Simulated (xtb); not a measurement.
## Geometry relaxation of RuF6 (charge −3) (part 1 of 3)

The run: geometry relaxation of RuF6, charge −3, multiplicity 2. Method and program: GFN2-xTB (xtb 6.7.1).

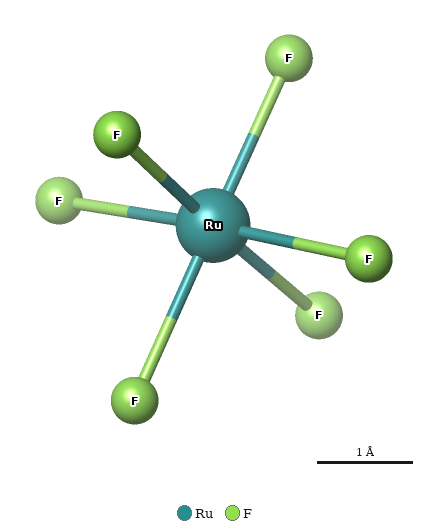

The input geometry (ball-and-stick view, seen at a tilt). Sticks mark near contacts. Bond lengths as drawn: F–Ru 2.01 to 2.14 Å.

Input (geom.xyz)
```
7

Ru    -0.00250000    -0.04771000    -0.01460000
F      0.03679000    -0.06875000     1.99172000
F     -0.06751000     0.01772000    -2.09769000
F      2.06491000     0.06442000    -0.03912000
F     -2.12795000    -0.00997000    -0.02148000
F      0.00934000     2.09236000     0.04462000
F     -0.00741000    -2.05459000     0.00912000
```

Run on 1 thread of Intel Xeon @ 2.50GHz (Skylake/Cascade Lake), 189 GiB of memory available, shared host.

Launched with:
```bash
xtb geom.xyz --chrg -3 --uhf 1 --opt lax | tee xtb.out
```

Output
```
* xtb version 6.7.1
   ID    Z sym.   atoms
    1   44 Ru     1
    2    9 F      2-7

           -------------------------------------------------
          |                Calculation Setup                |
           -------------------------------------------------

          program call               : xtb geom.xyz --chrg -3 --uhf 1 --opt lax
          coordinate file            : geom.xyz
          omp threads                :                     1

molecular fragmentation (1/2 indicates fragments):
1111112
# atoms in fragment 1/2:     6     1
 fragment masses (1/2) :      196.06       19.00
CMA distance (Bohr)    :   4.220
constraining FC (au)   :  0.0500

           -------------------------------------------------
          |                 G F N 2 - x T B                 |
           -------------------------------------------------

      * Hamiltonian:
        H0-scaling (s, p, d)           1.850000    2.230000    2.230000
        zeta-weighting                 0.500000
      * Dispersion:
        s8                             2.700000
        a1                             0.520000
        a2                             5.000000
        s9                             5.000000
      * Repulsion:
        kExp                           1.500000    1.000000
        rExp                           1.000000
      * Coulomb:
        alpha                          2.000000
        third order                    shell-resolved
        anisotropic                    true
        a3                             3.000000
        a5                             4.000000
        cn-shift                       1.200000
        cn-exp                         4.000000
        max-rad                        5.000000

          ...................................................
          :                      SETUP                      :
          :.................................................:
          :  # basis functions                  34          :
          :  # atomic orbitals                  33          :
          :  # shells                           15          :
          :  # electrons                        53          :
          :  max. iterations                   250          :
          :  Hamiltonian                  GFN2-xTB          :
          :  restarted?                      false          :
          :  GBSA solvation                  false          :
          :  PC potential                    false          :
          :  electronic temp.          300.0000000     K    :
          :  accuracy                    1.0000000          :
          :  -> integral cutoff          0.2500000E+02      :
          :  -> integral neglect         0.1000000E-07      :
          :  -> SCF convergence          0.1000000E-05 Eh   :
          :  -> wf. convergence          0.1000000E-03 e    :
          :  Broyden damping             0.4000000          :
          :  net charge                         -3          :
          :  unpaired electrons                  1          :
          ...................................................

 iter      E             dE          RMSdq      gap      omega  full diag
   1    -31.4575840 -0.314576E+02  0.100E+01    2.17       0.0  T
   2    -31.7859904 -0.328406E+00  0.723E+00    2.18       1.0  T
   3    -32.0703825 -0.284392E+00  0.463E+00    2.28       1.0  T
   4    -32.0988690 -0.284866E-01  0.270E+00    2.36       1.0  T
   5    -32.0507075  0.481616E-01  0.275E+00    2.42       1.0  T
   6    -32.0961849 -0.454775E-01  0.131E+00    2.40       1.0  T
   7    -32.1030986 -0.691361E-02  0.723E-01    2.37       1.0  T
   8    -32.1029407  0.157899E-03  0.382E-01    2.37       1.0  T
   9    -32.1036486 -0.707894E-03  0.129E-01    2.37       1.0  T
  10    -32.1037341 -0.855743E-04  0.900E-02    2.38       1.0  T
  11    -32.1037438 -0.962544E-05  0.450E-02    2.38       1.0  T
  12    -32.1037416  0.211757E-05  0.242E-02    2.38       1.6  T
  13    -32.1037428 -0.114436E-05  0.179E-02    2.38       2.1  T
  14    -32.1037444 -0.160290E-05  0.630E-03    2.38       6.0  T
  15    -32.1037446 -0.242503E-06  0.906E-04    2.38      41.7  T
  16    -32.1037446 -0.421146E-09  0.159E-04    2.38     237.4  T

   *** convergence criteria satisfied after 16 iterations ***

         #    Occupation            Energy/Eh            Energy/eV
      -------------------------------------------------------------
         1        2.0000           -0.2460424              -6.6952
       ...           ...                  ...                  ...
        21        2.0000            0.1021711               2.7802
        22        2.0000            0.1046686               2.8482
        23        2.0000            0.1050794               2.8594
        24        2.0000            0.1060335               2.8853
        25        1.7056            0.1674204               4.5557
        26        1.6680            0.1675865               4.5603
        27        1.6263            0.1677602               4.5650 (HOMO)
        28                          0.2551013               6.9417 (LUMO)
        29                          0.2678886               7.2896
        30                          0.8397602              22.8510
        31                          1.1368322              30.9348
        32                          1.1860810              32.2749
        33                          1.1932811              32.4708
      -------------------------------------------------------------
                  HL-Gap            0.0873411 Eh            2.3767 eV
             Fermi-level            0.1898408 Eh            5.1658 eV

 SCC (total)                   0 d,  0 h,  0 min,  0.020 sec
 SCC setup                      ...        0 min,  0.000 sec (  0.760%)
 Dispersion                     ...        0 min,  0.000 sec (  0.217%)
 classical contributions        ...        0 min,  0.000 sec (  0.116%)
 integral evaluation            ...        0 min,  0.003 sec ( 12.833%)
 iterations                     ...        0 min,  0.012 sec ( 63.114%)
 molecular gradient             ...        0 min,  0.004 sec ( 21.587%)
 printout                       ...        0 min,  0.000 sec (  1.228%)

         :::::::::::::::::::::::::::::::::::::::::::::::::::::
         ::                     SUMMARY                     ::
         :::::::::::::::::::::::::::::::::::::::::::::::::::::
         :: total energy             -32.102124945250 Eh    ::
         :: gradient norm              0.040027275578 Eh/a0 ::
         :: HOMO-LUMO gap              2.376672779068 eV    ::
         ::.................................................::
         :: SCC energy               -32.103741579733 Eh    ::
         :: -> isotropic ES            1.075192760445 Eh    ::
         :: -> anisotropic ES         -0.023695676188 Eh    ::
         :: -> anisotropic XC         -0.005673226185 Eh    ::
         :: -> dispersion             -0.005295573310 Eh    ::
         :: repulsion energy           0.001616634483 Eh    ::
         :: add. restraining           0.000000000000 Eh    ::
         :: total charge              -3.000000000000 e     ::
         :::::::::::::::::::::::::::::::::::::::::::::::::::::

      -----------------------------------------------------------
     |                   =====================                   |
     |                        A N C O P T                        |
     |                   =====================                   |
     |               Approximate Normal Coordinate               |
     |                Rational Function Optimizer                |
      -----------------------------------------------------------
      -----------------------------------------------------------
     |                   =====================                   |
     |                        A N C O P T                        |
     |                   =====================                   |
     |               Approximate Normal Coordinate               |
     |                Rational Function Optimizer                |
      -----------------------------------------------------------

          ...................................................
          :                      SETUP                      :
          :.................................................:
          :   optimization level               lax          :
          :   max. optcycles                   200          :
          :   ANC micro-cycles                  20          :
          :   degrees of freedom                15          :
          :.................................................:
          :   RF solver                   davidson          :
          :   write xtbopt.log                true          :
          :   linear?                        false          :
          :   energy convergence         0.2000000E-04 Eh   :
          :   grad. convergence          0.2500000E-02 Eh/α :
          :   maxmium RF displ.          1.0000000          :
          :   Hlow (freq-cutoff)         0.1000000E-01      :
          :   Hmax (freq-cutoff)         5.0000000          :
          :   S6 in model hess.         20.0000000          :
          ...................................................

generating ANC from exact Hessian ...
Using Lindh-Hessian (1995)
 Shifting diagonal of input Hessian by    6.9898374467601979E-003
 Lowest  eigenvalues of input Hessian
    0.000000    0.000000    0.000000    0.000000    0.000000    0.000000
    0.010000    0.010667    0.011419    0.013315    0.013735    0.014402
    0.016061    0.018498    0.020821    0.133763    0.140908    0.162535
 Highest eigenvalues
    0.133763    0.140908    0.162535    0.398053    0.466160    0.498705

........................................................................
.............................. CYCLE    1 ..............................
........................................................................

 iter      E             dE          RMSdq      gap      omega  full diag
   1    -32.1037446 -0.321037E+02  0.153E-04    2.38       0.0  T
   2    -32.1037446  0.192273E-10  0.180E-04    2.38     210.3  T
   3    -32.1037446 -0.169045E-09  0.997E-05    2.38     379.0  T
     SCC iter.                  ...        0 min,  0.003 sec
     gradient                   ...        0 min,  0.004 sec
 * total energy  :   -32.1021249 Eh     change       -0.1297593E-09 Eh
   gradient norm :     0.0400266 Eh/α   predicted     0.0000000E+00 (-100.00%)
   displ. norm   :     0.3177691 α      lambda       -0.7254709E-02
   maximum displ.:     0.1644702 α      in ANC's #8, #9, #12, ...

........................................................................
.............................. CYCLE    2 ..............................
........................................................................

 iter      E             dE          RMSdq      gap      omega  full diag
   1    -32.1068895 -0.321069E+02  0.103E+00    2.15       0.0  T
   2    -32.1052600  0.162951E-02  0.232E+00    2.12       1.0  T
   3    -32.1072982 -0.203826E-02  0.300E-01    2.14       1.0  T
   4    -32.1073185 -0.203112E-04  0.225E-01    2.14       1.0  T
   5    -32.1073062  0.123000E-04  0.143E-01    2.15       1.0  T
   6    -32.1073273 -0.211039E-04  0.882E-02    2.14       1.0  T
   7    -32.1073268  0.548583E-06  0.271E-02    2.14       1.4  T
   8    -32.1073308 -0.401494E-05  0.814E-03    2.14       4.6  T
   9    -32.1073308  0.151216E-07  0.454E-03    2.15       8.3  T
  10    -32.1073308 -0.266776E-07  0.254E-03    2.15      14.9  T
  11    -32.1073308 -0.666522E-08  0.202E-03    2.15      18.7  T
  12    -32.1073308 -0.575153E-08  0.377E-04    2.15     100.3  T
  13    -32.1073308 -0.697611E-10  0.116E-04    2.15     326.6  T
     SCC iter.                  ...        0 min,  0.007 sec
     gradient                   ...        0 min,  0.004 sec
 * total energy  :   -32.1062151 Eh     change       -0.4090167E-02 Eh
   gradient norm :     0.0156588 Eh/α   predicted    -0.3993635E-02 (  -2.36%)
   displ. norm   :     0.2598642 α      lambda       -0.3057922E-02
   maximum displ.:     0.1569954 α      in ANC's #9, #12, #2, ...

........................................................................
.............................. CYCLE    3 ..............................
........................................................................

 iter      E             dE          RMSdq      gap      omega  full diag
   1    -32.1082101 -0.321082E+02  0.910E-01    1.97       0.0  T
   2    -32.1075940  0.616116E-03  0.187E+00    1.94       1.0  T
   3    -32.1085845 -0.990590E-03  0.225E-01    1.96       1.0  T
   4    -32.1085951 -0.105209E-04  0.209E-01    1.97       1.0  T
   5    -32.1086094 -0.143420E-04  0.552E-02    1.97       1.0  T
   6    -32.1086102 -0.763247E-06  0.431E-02    1.97       1.0  T
   7    -32.1086108 -0.632250E-06  0.243E-02    1.97       1.6  T
   8    -32.1086127 -0.192602E-05  0.672E-03    1.97       5.6  T
   9    -32.1086127  0.394655E-08  0.367E-03    1.97      10.3  T
  10    -32.1086128 -0.323663E-07  0.161E-03    1.97      23.5  T
  11    -32.1086128 -0.893844E-08  0.568E-04    1.97      66.5  T
  12    -32.1086128 -0.241791E-09  0.230E-04    1.97     164.4  T
     SCC iter.                  ...        0 min,  0.007 sec
     gradient                   ...        0 min,  0.004 sec
 * total energy  :   -32.1078021 Eh     change       -0.1586977E-02 Eh
   gradient norm :     0.0066380 Eh/α   predicted    -0.1632210E-02 (   2.85%)
   displ. norm   :     0.0855547 α      lambda       -0.2331747E-03
   maximum displ.:     0.0461558 α      in ANC's #2, #5, #9, ...

........................................................................
.............................. CYCLE    4 ..............................
........................................................................

 iter      E             dE          RMSdq      gap      omega  full diag
   1    -32.1086430 -0.321086E+02  0.367E-01    1.96       0.0  T
   2    -32.1084651  0.177962E-03  0.863E-01    1.95       1.0  T
   3    -32.1087060 -0.240907E-03  0.116E-01    1.96       1.0  T
   4    -32.1087110 -0.496545E-05  0.489E-02    1.96       1.0  T
   5    -32.1087116 -0.658927E-06  0.203E-02    1.96       1.9  T
   6    -32.1087107  0.886834E-06  0.221E-02    1.96       1.7  T
   7    -32.1087116 -0.834946E-06  0.603E-03    1.96       6.3  T
   8    -32.1087117 -0.937864E-07  0.151E-03    1.96      25.0  T
   9    -32.1087117  0.167848E-08  0.909E-04    1.96      41.6  T
  10    -32.1087117 -0.243133E-08  0.245E-04    1.96     154.4  T
     SCC iter.                  ...        0 min,  0.006 sec
     gradient                   ...        0 min,  0.004 sec
 * total energy  :   -32.1079378 Eh     change       -0.1356722E-03 Eh
   gradient norm :     0.0048251 Eh/α   predicted    -0.1174424E-03 ( -13.44%)
   displ. norm   :     0.0460775 α      lambda       -0.1282467E-03
   maximum displ.:     0.0270060 α      in ANC's #8, #15, #5, ...

........................................................................
.............................. CYCLE    5 ..............................
........................................................................

 iter      E             dE          RMSdq      gap      omega  full diag
   1    -32.1087153 -0.321087E+02  0.286E-01    1.97       0.0  T
   2    -32.1086719  0.434095E-04  0.608E-01    1.97       1.0  T
   3    -32.1087603 -0.883855E-04  0.668E-02    1.97       1.0  T
   4    -32.1087613 -0.106865E-05  0.446E-02    1.97       1.0  T
   5    -32.1087617 -0.361494E-06  0.309E-02    1.97       1.2  T
   6    -32.1087617  0.286468E-07  0.130E-02    1.97       2.9  T
   7    -32.1087617 -0.794527E-07  0.924E-04    1.97      40.9  T
   8    -32.1087617  0.483595E-09  0.770E-04    1.97      49.1  T
     SCC iter.                  ...        0 min,  0.005 sec
     gradient                   ...        0 min,  0.004 sec
 * total energy  :   -32.1079963 Eh     change       -0.5850581E-04 Eh
   gradient norm :     0.0014908 Eh/α   predicted    -0.6425962E-04 (   9.83%)
   displ. norm   :     0.0605179 α      lambda       -0.4509642E-04
   maximum displ.:     0.0307348 α      in ANC's #6, #9, #1, ...

........................................................................
.............................. CYCLE    6 ..............................
........................................................................
```

Time and hardware: the xtb run behind this (7 atoms in its input) took 0.19 s on one thread of Intel Xeon at 2.5 GHz (Skylake/Cascade Lake). The machine was shared with other jobs, which can slow a run.
